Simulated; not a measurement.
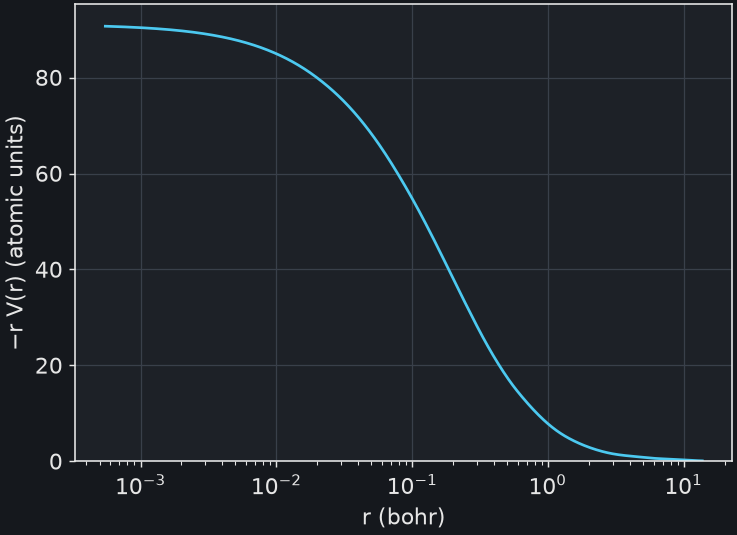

Atomic protactinium (Pa) in the configuration [Rn] 5f2 6d1 7s2 (high spin). Level of theory: scalar-relativistic Kohn-Sham, PBE, spin-polarised, spherical densities, finite nucleus. Computed with the in-house radial solver.

The plot shows the screened charge −r V(r) of the Kohn-Sham potential of spin up.

Describe it and give its main numbers.

Answer. Close to the nucleus it reaches 90.7, near the nuclear charge 91; inside the finite nucleus, left of the plot, it would fall to zero. It falls through 45.5, midway between the nuclear and the ionic charge, at r = 0.15 bohr, and stands at 0.10 at the end of the plot (r = 14 bohr); the net charge is 0. The exact potential would level off one unit above the net charge.

Run time: the run behind this took 0.49 s of wall time on one thread of Intel Xeon Platinum 8259CL. The host was shared with other jobs, which can slow a run.
